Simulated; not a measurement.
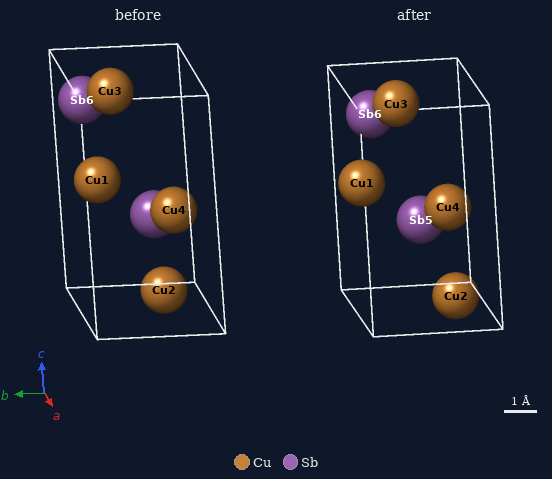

The structure of solid Cu2Sb (a generated structure, set up in P1) (coarse preliminary run) before (left) and after (right) a relaxation, at one scale.

Style: spheres-only. Shown: the cell of the calculation, from a free direction.

Computed with DFT PBE, scalar-relativistic, plane waves, PAW.

Input file:
```yaml
crystal:
  lattice:
    - [2.2462549471, 1.1864269087, 3.5700636443]
    - [2.1594743509, -1.2222286112, -3.5031353705]
    - [-2.308265315, 6.2309114239, -3.6388841014]
  atoms:
    - { symbol: Cu, position: [0.7464647716, 0.8549752389, 0.6114669284] }
    - { symbol: Cu, position: [0.7659902985, 0.403358641, 0.1427779505] }
    - { symbol: Cu, position: [0.3123106601, 0.6139671917, 0.883738158] }
    - { symbol: Cu, position: [0.2697349053, 0.1791377567, 0.3652095663] }
    - { symbol: Sb, position: [-0.0305063107, 0.4809075124, 0.5062440964] }
    - { symbol: Sb, position: [-0.0639943248, -0.0323463405, -0.0094366997] }
basis:
  ecutwfc: 420
kpoints:
  mp_grid: { grid: [6, 6, 6] }
hamiltonian:
  xc: pbe
scf:
  occupations: { method: gaussian, width: 0.2 }
  lower_state_search: "off"
output:
  forces: true
  stress: true
  eigenvalues: true
relax:
  adjacent_minimum: "off"
  f_tol: 0.025
  max_steps: 60
  cell: { stress_tol: 0.25 }
```

Run as
```bash
dft run input.yaml --threads 1 --pin off --max-ram 2560MiB --backend cpu --events-out ev --progress --plain --runs-dir out
```

**What changed between the two?**

The run was cut off at its time limit before the relaxation converged, so the last structure is only a point on the way. The energy falls by 151 meV per atom in 4 geometry steps. The largest force component goes from 3.4 to 0.15 eV/Å. The pressure goes from 1.93 to −0.75 GPa. The largest move relative to the cell is that of Cu1, 0.56 Å roughly along [−1 2 0]. Largest moves by element: Cu 0.56 Å, Sb 0.55 Å. The volume changes by −4.1 %, with a 4.382 → 4.401 Å (+0.4 %), b 4.293 → 4.359 Å (+1.5 %), c 7.576 → 7.127 Å (−5.9 %), α 89.7° → 91.4°, β 109.0° → 106.0°, γ 119.0° → 120.4°. Some distances before and after: Cu1–Cu3 3.152 → 2.715 Å, Cu3–Sb6 2.233 → 2.663 Å, Cu4–Sb5 2.987 → 2.594 Å, Cu2–Cu3 3.367 → 2.990 Å. The space group stays P1 (No. 1). Cost: 9.7 min on 1 thread of Arm Neoverse V2, with other jobs on the host, peak memory 0.78 GiB.
